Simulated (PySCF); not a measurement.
## Electronic structure of C2H8AlBiO (SMILES CC[O][AlH][BiH2]) in real space

The calculation's input:

```
{"job": {"kind": "hnmr", "xc": "PBE0", "basis": {"default": "pcJ-1", "Bi": "dyall-v2z", "Al": "us-pcJ-1"}, "rel": "so"}, "charge": 0, "multiplicity": 1}
C      1.396170     1.307256     0.623718
C      0.957294     0.606093    -0.645119
O      0.805956    -0.766396    -0.439317
Al    -0.474183    -1.883619    -0.311635
Bi    -3.049873    -1.037835    -0.664040
H      0.624575     1.217543     1.404553
H      1.574678     2.378112     0.439777
H      2.324937     0.859731     1.007798
H      1.711435     0.762805    -1.437667
H      0.015404     1.061874    -1.012279
H     -0.034474    -3.375423    -0.001666
H     -2.519765     0.532935     0.037039
H     -3.324181    -1.680778     0.994813
```

Launched as:

```sh
OMP_NUM_THREADS=1 python heavy_run.py task.json out
```

Geometry: PBE0-D3(BJ)/def2-SVP.

These are results of PBE0/pcJ-1 Bi:dyall-v2z Al:us-pcJ-1, SCF density, gas phase, X2C (PySCF 2.14.0), not measurements.

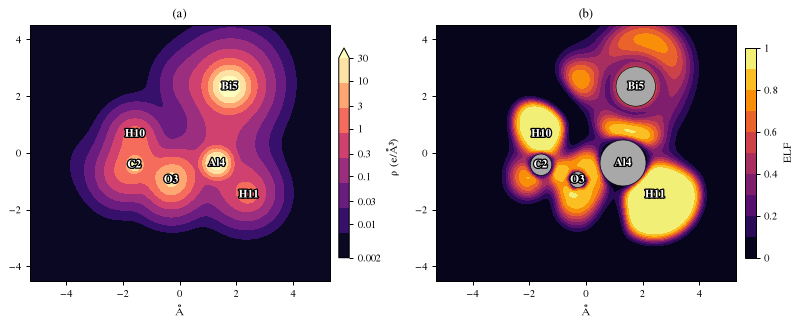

Figure 1. (a) electron density; (b) electron localisation function on the plane of atoms O3, Al4 and H11. Grey discs cover the atomic cores in the ELF map.

Question: What do the fields say about this system?

Answer: The plane passes through C, O, Al, Bi and H nuclei.
C–O (1.40 Å): the density is about 2.1 e/Å³ at the midpoint, with its minimum of 1.8 e/Å³ about 0.5 Å from C; the ELF peaks at about 0.90 between the atoms (a shared but strongly polarised pair).
Al–O (1.70 Å): ρ at the midpoint is about 0.82 e/Å³; the ELF peaks at about 0.85 in the valence shell of O, 0.6 Å from its nucleus, and is about 0.40 at the midpoint.
Al–Bi (2.73 Å): the density is about 0.41 e/Å³ at the midpoint, with its minimum of 0.36 e/Å³ about 0.9 Å from Al; the ELF peaks at about 0.90 between the atoms; a shared electron pair.
C–H (1.11 Å): ρ is about 2 e/Å³ halfway; the ELF climbs to about 1 towards the hydrogen, as it does in any bond to H: a covalent bond by its length.
Al–H (1.59 Å): ρ at the midpoint is about 0.54 e/Å³; the ELF climbs to about 1 towards the hydrogen.
The ELF also peaks beside O3, away from the bonds: lone-pair regions.

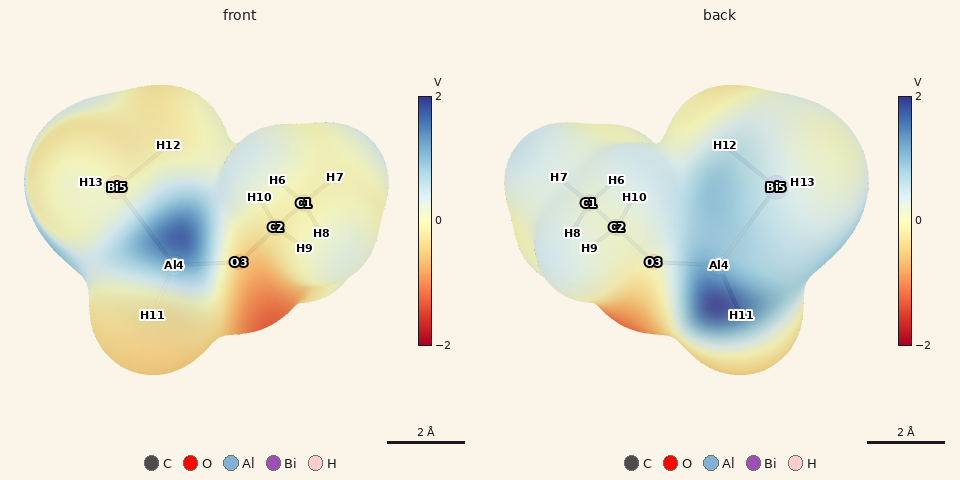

Figure 2. The electrostatic potential painted on the density surface at 0.001 e/bohr³, seen from the front and from behind; the colour scale runs from red (negative) to blue (positive).

Question: Describe the electrostatic potential map.

Answer: The most negative region (about −1.2 V) lies over O3, the most positive (about +1.8 V) over Al4. O3 is the likeliest acceptor of a hydrogen bond.

Question: What dipole moment does the calculation give?

Answer: Its dipole moment is 1.14 D.

The PySCF run behind this (13 atoms in its input) took 9.8 min of wall time on one thread of Intel Xeon Platinum 8488C, with a peak memory of 2.5 GiB. The host was shared with other jobs.
